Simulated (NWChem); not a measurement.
# C2H7AlO (SMILES [CH3][Al]([CH3])[OH]): levels of theory compared

We compute a comparison of 5 runs (HF/STO-3G, HF/3-21G, B3LYP/6-31G*, PBE0/3-21G) of C2H7AlO. 

The results are computed with NWChem 7.3.0.

## Step 1: Starting point

C2H7AlO: 11 atoms, total charge 0, spin state singlet. SMILES: `[CH3][Al]([CH3])[OH]`. The coordinates come from a PBE0-D4/def2-TZVP relaxation.

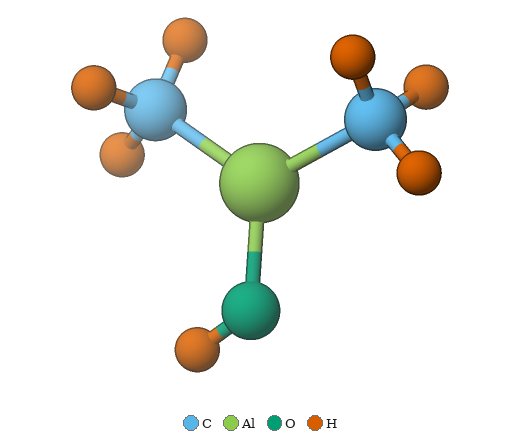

Viewed from a chosen angle; carbon blue, aluminium green, oxygen teal, hydrogen orange.

## Step 2: Energy and gradient at HF/STO-3G (run 1)

input.nw

```
start input
title "C2H7AlO gradient"
memory total 2200 mb
charge 0

geometry noautosym nocenter noautoz
C    -0.015900    1.513700   -1.055700
Al   -0.229400   -0.242300   -0.246600
C     0.537500   -0.754200    1.475800
O    -1.135900   -1.369900   -1.148400
H     1.037800    1.807200   -1.105000
H    -0.523000    2.283700   -0.464200
H    -0.425500    1.548200   -2.067700
H     1.530400   -1.197100    1.337200
H    -0.068800   -1.495100    2.004500
H     0.667000    0.108000    2.136200
H    -1.308600   -2.259500   -0.845500
end

basis spherical bse
* library STO-3G
end

scf
thresh 1e-08
maxiter 80
noprint "final vectors analysis"
end

task scf gradient
```

Launch:

```sh
$ nwchem input.nw > input.out
```

Output:

```text
[...]
  functions       =    31
[...]
  wavefunction    = RHF
[...]
         Total SCF energy =   -391.814456722787
      One-electron energy =   -852.413793565479
      Two-electron energy =    305.990255967411
 Nuclear repulsion energy =    154.609080875281
        Time for solution =      1.8s
[...]
                         RHF ENERGY GRADIENTS
    atom               coordinates                        gradient
                 x          y          z           x          y          z
   1 C      -0.030047   2.860478  -1.994984    0.000766   0.013613  -0.010655
   2 Al     -0.433503  -0.457881  -0.466006    0.006953   0.016705   0.001612
   3 C       1.015728  -1.425231   2.788858    0.003371  -0.004968   0.016609
   4 O      -2.146540  -2.588736  -2.170161   -0.017061  -0.058603   0.008986
   5 H       1.961158   3.415113  -2.088147    0.009862   0.002755   0.001345
   6 H      -0.988327   4.315567  -0.877211   -0.003903   0.006870   0.006743
   7 H      -0.804078   2.925674  -3.907386   -0.004043  -0.001002  -0.008107
   8 H       2.892037  -2.262191   2.526942    0.009377  -0.003952  -0.002148
   9 H      -0.130013  -2.825329   3.787956   -0.004957  -0.007084   0.003927
  10 H       1.260447   0.204090   4.036833    0.001744   0.008497   0.004650
  11 H      -2.472895  -4.269836  -1.597763   -0.002110   0.027168  -0.022962
[...]
```

Wall time 2.7 s (1 thread of Intel Xeon Platinum 8488C (Sapphire Rapids), shared host); peak memory 0.099 GiB.

## Step 3: Energy and gradient at HF/3-21G (run 2)

run.py

```python
from ase import Atoms
from ase.calculators.nwchem import NWChem

system = Atoms(['C', 'Al', 'C', 'O', 'H', 'H', 'H', 'H', 'H', 'H', 'H'], positions=[
    [-0.015900, 1.513700, -1.055700],
    [-0.229400, -0.242300, -0.246600],
    [0.537500, -0.754200, 1.475800],
    [-1.135900, -1.369900, -1.148400],
    [1.037800, 1.807200, -1.105000],
    [-0.523000, 2.283700, -0.464200],
    [-0.425500, 1.548200, -2.067700],
    [1.530400, -1.197100, 1.337200],
    [-0.068800, -1.495100, 2.004500],
    [0.667000, 0.108000, 2.136200],
    [-1.308600, -2.259500, -0.845500],
])

calc = NWChem(
    label='c2h7alo',
    theory='scf',
    memory='2200 mb',
    basis='3-21G',
    basispar='spherical bse',
    scf={'nopen': '0', 'rhf': None, 'thresh': '1e-08', 'maxiter': '80'},
)
system.calc = calc

forces = system.get_forces()
e = system.get_potential_energy()
print(f"E = {e:.6f} eV")
print("forces (eV/A):")
for s, f in zip(system.symbols, forces):
    print(f"{s:2s} {f[0]:10.5f} {f[1]:10.5f} {f[2]:10.5f}")
print("dipole (e A):", system.get_dipole_moment().round(4))
```

Launch:

```sh
$ export ASE_NWCHEM_COMMAND="nwchem PREFIX.nwi > PREFIX.nwo"
$ python run.py
```

Output:

```text
E = -10734.732361 eV
forces (eV/A):
C     0.14804    0.74552   -0.20610
Al   -0.21088    0.07153   -0.41801
C     0.30570   -0.24276    0.60143
O     0.21263   -0.03029    0.40767
H    -0.19736   -0.01872   -0.04325
H     0.07394   -0.09935   -0.15062
H     0.08762   -0.02710    0.21798
H    -0.16476    0.05821    0.05559
H     0.12958    0.14702   -0.03466
H    -0.05482   -0.17484   -0.12362
H    -0.32972   -0.42917   -0.30637
dipole (e A): [ 0.1102 -0.1695  0.3216]
```

The calculator wrote c2h7alo.nwi:

```
title "c2h7alo"

permanent_dir c2h7alo

scratch_dir c2h7alo

start c2h7alo

geometry units angstrom nocenter noautosym noautoz
  C  -1.5900000000000001e-02 1.5137000000000000e+00 -1.0557000000000001e+00
  Al -2.2939999999999999e-01 -2.4229999999999999e-01 -2.4660000000000001e-01
  C  5.3749999999999998e-01 -7.5419999999999998e-01 1.4758000000000000e+00
  O  -1.1358999999999999e+00 -1.3698999999999999e+00 -1.1484000000000001e+00
  H  1.0378000000000001e+00 1.8071999999999999e+00 -1.1050000000000000e+00
  H  -5.2300000000000002e-01 2.2837000000000001e+00 -4.6420000000000000e-01
  H  -4.2549999999999999e-01 1.5482000000000000e+00 -2.0676999999999999e+00
  H  1.5304000000000000e+00 -1.1971000000000001e+00 1.3371999999999999e+00
  H  -6.8800000000000000e-02 -1.4951000000000001e+00 2.0045000000000002e+00
  H  6.6700000000000004e-01 1.0800000000000000e-01 2.1362000000000001e+00
  H  -1.3086000000000000e+00 -2.2595000000000001e+00 -8.4550000000000003e-01
end

memory 2200 mb

basis spherical bse noprint
   * library 3-21G
end

scf
  nopen 0
  rhf
  thresh 1e-08
  maxiter 80
end

task scf gradient
```

c2h7alo.nwo:

```text
Northwest Computational Chemistry Package (NWChem) 7.3.0
             --------------------------------------------------------

           Job information
           ---------------

    nwchem branch   = 7.3.0
    use scalapack   = T
    input           = c2h7alo.nwi
    prefix          = c2h7alo.
    data base       = c2h7alo/c2h7alo.db
    status          = startup
    nproc           =        1

           Memory information
           ------------------

    heap     =     72089596 doubles =      550.0 Mbytes
    stack    =     72089601 doubles =      550.0 Mbytes
    global   =    144179200 doubles =     1100.0 Mbytes (distinct from heap & stack)
    total    =    288358397 doubles =     2200.0 Mbytes
    verify   = yes
    hardfail = no

[... 129 lines left out ...]
 Total energy =    -394.965449
[... 1 line left out ...]
 2-e energy   =     298.888515
[... 8 lines left out ...]
 Convergence threshold     :          1.000E-08
[... 12 lines left out ...]
       Final RHF  results
[... 3 lines left out ...]
      One-electron energy =   -852.746820954964
[... 1 line left out ...]
 Nuclear repulsion energy =    154.609080875281
[... 38 lines left out ...]
                       ROHF Final Molecular Orbital Analysis
[... 245 lines left out ...]
                         RHF ENERGY GRADIENTS

    atom               coordinates                        gradient
                 x          y          z           x          y          z
   1 C      -0.030047   2.860478  -1.994984   -0.002879  -0.014498   0.004008
   2 Al     -0.433503  -0.457881  -0.466006    0.004101  -0.001391   0.008129
   3 C       1.015728  -1.425231   2.788858   -0.005945   0.004721  -0.011696
[... 7 lines of this table left out ...]
  11 H      -2.472895  -4.269836  -1.597763    0.006412   0.008346   0.005958

                 ----------------------------------------
                 |  Time  |  1-e(secs)   |  2-e(secs)   |
                 ----------------------------------------
                 |  CPU   |       0.00   |       0.54   |
                 ----------------------------------------
                 |  WALL  |       0.00   |       0.54   |
                 ----------------------------------------

 Task  times  cpu:        2.9s     wall:        2.9s
 Total times  cpu:        2.9s     wall:        2.9s
```

It took 4.2 s on 1 thread of Intel Xeon Platinum 8488C (Sapphire Rapids), shared host; peak memory 0.098 GiB.

## Step 4: Energy and forces at B3LYP/6-31G(d) (Cartesian functions) (run 3)

job.nw

```
start job
title "C2H7AlO"
memory stack 880 mb heap 220 mb global 1100 mb
geometry noautosym nocenter noautoz
  C     -0.015900     1.513700    -1.055700
  Al    -0.229400    -0.242300    -0.246600
  C      0.537500    -0.754200     1.475800
  O     -1.135900    -1.369900    -1.148400
  H      1.037800     1.807200    -1.105000
  H     -0.523000     2.283700    -0.464200
  H     -0.425500     1.548200    -2.067700
  H      1.530400    -1.197100     1.337200
  H     -0.068800    -1.495100     2.004500
  H      0.667000     0.108000     2.136200
  H     -1.308600    -2.259500    -0.845500
end
basis
  * library 6-31G*
end
dft
  xc b3lyp
  grid xfine
  convergence energy 1e-08
  iterations 100
  mulliken
  print low
end
task dft gradient
```

Launch:

```sh
$ nwchem job.nw > job.out
```

Output:

```text
[...]
 d= 0,ls=0.0,diis     1   -398.0668297685 -5.53D+02  1.59D-02  8.25D-01     4.4
[...]
 d= 0,ls=0.0,diis    10   -398.1477739933 -1.03D-09  2.34D-07  8.78D-10    38.1
         Total DFT energy =     -398.147773993284
      One electron energy =     -855.773809503595
           Coulomb energy =      343.842510565213
    Exchange-Corr. energy =      -40.825555930183
 Nuclear repulsion energy =      154.609080875281
[...]
      Total Density - Mulliken Population Analysis
     ---------------------------------------------
    Atom       Charge   Shell Charges
 -----------   ------   -------------------------------------------------------
    1 C    6     6.71   1.99  0.67  2.12  0.69  1.23  0.02
    2 Al  13    12.20   2.00  1.99  5.96  0.86  1.02  0.10  0.19  0.08
    3 C    6     6.72   1.99  0.67  2.12  0.69  1.24  0.02
    4 O    8     8.75   1.99  0.90  2.94  0.93  1.96  0.03
    5 H    1     0.84   0.52  0.32
    6 H    1     0.84   0.52  0.32
    7 H    1     0.83   0.52  0.31
    8 H    1     0.84   0.52  0.32
    9 H    1     0.84   0.52  0.32
   10 H    1     0.84   0.52  0.32
[...]
                         DFT ENERGY GRADIENTS
    atom               coordinates                        gradient
                 x          y          z           x          y          z
   1 C      -0.030047   2.860478  -1.994984   -0.000196  -0.001258   0.000224
   2 Al     -0.433503  -0.457881  -0.466006   -0.002732  -0.003137  -0.002988
   3 C       1.015728  -1.425231   2.788858   -0.000665   0.000687  -0.000864
   4 O      -2.146540  -2.588736  -2.170161    0.003569  -0.002353   0.008514
   5 H       1.961158   3.415113  -2.088147   -0.001869  -0.000834   0.000577
   6 H      -0.988327   4.315567  -0.877211    0.001043  -0.001706  -0.000697
   7 H      -0.804078   2.925674  -3.907386    0.000594  -0.000476   0.001970
   8 H       2.892037  -2.262191   2.526942   -0.001990   0.000917  -0.000140
   9 H      -0.130013  -2.825329   3.787956    0.000850   0.001356  -0.001793
  10 H       1.260447   0.204090   4.036833   -0.000150  -0.001478  -0.001670
  11 H      -2.472895  -4.269836  -1.597763    0.001548   0.008281  -0.003133
[...]
```

It took 48 s on 1 thread of Intel Xeon Platinum 8488C (Sapphire Rapids), shared host; peak memory 0.15 GiB.

Run 4 isn't shown in full; the table further down has it.

## Step 5: Energy and gradient at B3LYP/6-31G(d) (spherical functions) (run 5)

run.py

```python
from ase import Atoms
from ase.calculators.nwchem import NWChem

mol = Atoms('CAlCOHHHHHHH', positions=[
    [-0.015900, 1.513700, -1.055700],
    [-0.229400, -0.242300, -0.246600],
    [0.537500, -0.754200, 1.475800],
    [-1.135900, -1.369900, -1.148400],
    [1.037800, 1.807200, -1.105000],
    [-0.523000, 2.283700, -0.464200],
    [-0.425500, 1.548200, -2.067700],
    [1.530400, -1.197100, 1.337200],
    [-0.068800, -1.495100, 2.004500],
    [0.667000, 0.108000, 2.136200],
    [-1.308600, -2.259500, -0.845500],
])

calc = NWChem(
    label='nw',
    theory='dft',
    memory='2200 mb',
    basis='6-31G*',
    basispar='spherical bse',
    dft={'xc': 'b3lyp', 'mult': '1', 'grid': 'xfine', 'convergence': 'energy 1e-08', 'iterations': '100', 'mulliken': None},
)
mol.calc = calc

forces = mol.get_forces()
print("Total energy (eV):", round(mol.get_potential_energy(), 6))
print("forces (eV/A):")
for s, f in zip(mol.symbols, forces):
    print(f"{s:2s} {f[0]:10.5f} {f[1]:10.5f} {f[2]:10.5f}")
print("dipole (e A):", mol.get_dipole_moment().round(4))
```

Launch:

```sh
$ export ASE_NWCHEM_COMMAND="nwchem PREFIX.nwi > PREFIX.nwo"
$ python run.py
```

Output:

```text
Total energy (eV): -10834.027215
forces (eV/A):
C     0.01142    0.07970   -0.01944
Al    0.14486    0.16352    0.16018
C     0.04098   -0.03857    0.05960
O    -0.19448    0.10871   -0.44886
H     0.09842    0.04304   -0.02946
H    -0.05482    0.08870    0.03759
H    -0.03198    0.02335   -0.10398
H     0.10428   -0.04834    0.00596
H    -0.04546   -0.07137    0.09271
H     0.00787    0.07873    0.08695
H    -0.08109   -0.42742    0.15869
dipole (e A): [ 0.0851 -0.1327  0.2474]
```

The calculator wrote nw.nwi:

```
title "nw"

permanent_dir nw

scratch_dir nw

start nw

geometry units angstrom nocenter noautosym noautoz
  C  -1.5900000000000001e-02 1.5137000000000000e+00 -1.0557000000000001e+00
  Al -2.2939999999999999e-01 -2.4229999999999999e-01 -2.4660000000000001e-01
  C  5.3749999999999998e-01 -7.5419999999999998e-01 1.4758000000000000e+00
  O  -1.1358999999999999e+00 -1.3698999999999999e+00 -1.1484000000000001e+00
  H  1.0378000000000001e+00 1.8071999999999999e+00 -1.1050000000000000e+00
  H  -5.2300000000000002e-01 2.2837000000000001e+00 -4.6420000000000000e-01
  H  -4.2549999999999999e-01 1.5482000000000000e+00 -2.0676999999999999e+00
  H  1.5304000000000000e+00 -1.1971000000000001e+00 1.3371999999999999e+00
  H  -6.8800000000000000e-02 -1.4951000000000001e+00 2.0045000000000002e+00
  H  6.6700000000000004e-01 1.0800000000000000e-01 2.1362000000000001e+00
  H  -1.3086000000000000e+00 -2.2595000000000001e+00 -8.4550000000000003e-01
end

memory 2200 mb

basis spherical bse noprint
   * library 6-31G*
end

dft
  xc b3lyp
  mult 1
  grid xfine
  convergence energy 1e-08
  iterations 100
  mulliken
end

task dft gradient
```

nw.nwo:

```text
Northwest Computational Chemistry Package (NWChem) 7.3.0
             --------------------------------------------------------

           Job information
           ---------------

    nwchem branch   = 7.3.0
    use scalapack   = T
    input           = nw.nwi
    prefix          = nw.
    data base       = nw/nw.db
    status          = startup
    nproc           =        1

           Memory information
           ------------------

    heap     =     72089596 doubles =      550.0 Mbytes
    stack    =     72089601 doubles =      550.0 Mbytes
    global   =    144179200 doubles =     1100.0 Mbytes (distinct from heap & stack)
    total    =    288358397 doubles =     2200.0 Mbytes
    verify   = yes
    hardfail = no

[... 111 lines left out ...]
  convergence criterion.
[... 41 lines left out ...]
          Spatial weights used:  Erf1
[... 31 lines left out ...]
 Total energy =    -397.102875
[... 51 lines left out ...]
         Total DFT energy =     -398.143159828796
[... 3 lines left out ...]
 Nuclear repulsion energy =      154.609080875281
[... 589 lines left out ...]
          Convergence on gradient requested:  5.00D-04
[... 28 lines left out ...]
          total energy or number of iterations.
[... 26 lines left out ...]
                         DFT ENERGY GRADIENTS

    atom               coordinates                        gradient
                 x          y          z           x          y          z
   1 C      -0.030047   2.860478  -1.994984   -0.000222  -0.001550   0.000378
   2 Al     -0.433503  -0.457881  -0.466006   -0.002817  -0.003180  -0.003115
   3 C       1.015728  -1.425231   2.788858   -0.000797   0.000750  -0.001159
[... 7 lines of this table left out ...]
  11 H      -2.472895  -4.269836  -1.597763    0.001577   0.008312  -0.003086

                 ----------------------------------------
                 |  Time  |  1-e(secs)   |  2-e(secs)   |
                 ----------------------------------------
                 |  CPU   |       0.01   |       2.99   |
                 ----------------------------------------
                 |  WALL  |       0.01   |       2.99   |
                 ----------------------------------------

 Task  times  cpu:       44.7s     wall:       44.7s
 Total times  cpu:       44.8s     wall:       44.8s
```

It took 46 s on 1 thread of Intel Xeon Platinum 8488C (Sapphire Rapids), shared host; peak memory 0.15 GiB.

## Step 6: All runs side by side

```csv
run,level,Cartesian functions,iteration cap,energy (Eh),dipole moment (D),largest force (eV/Å),wall time
1,HF/STO-3G,no,80,-391.814457,1.08,3.172,2.7 s
2,HF/3-21G,no,80,-394.494141,1.82,0.788,4.2 s
3,B3LYP/6-31G* (Cartesian functions),yes,100,-398.147774,–,0.490,48 s
4,PBE0/3-21G,no,100,-395.664390,1.65,1.381,24 s
5,B3LYP/6-31G* (spherical functions),no,100,-398.143160,1.41,0.501,46 s
```

## Step 7: What came out

| quantity | value |
| --- | --- |
| run 5: total energy | -398.14316 Eh |
| run 5: dipole moment | 1.41 D |
| run 5: HOMO energy | -7.14 eV |
| run 5: LUMO energy | 0.06 eV |
| run 5: HOMO–LUMO gap | 7.20 eV |
| run 5: largest force on an atom | 0.501 eV/Å |

In words: Over runs 1, 2, 4, 5 the dipole moment (its size) runs from 1.08 D (HF/STO-3G) to 1.82 D (HF/3-21G). Over runs 2, 4, 5 the HOMO–LUMO gap runs from 7.20 eV (B3LYP/6-31G*) to 13.61 eV (HF/3-21G). The two ends differ in method and basis. Totals of different functionals can't be ranked against each other. In run 1 the basis is minimal, so the values are rough. All runs together took 2.1 min, the longest 48 s.
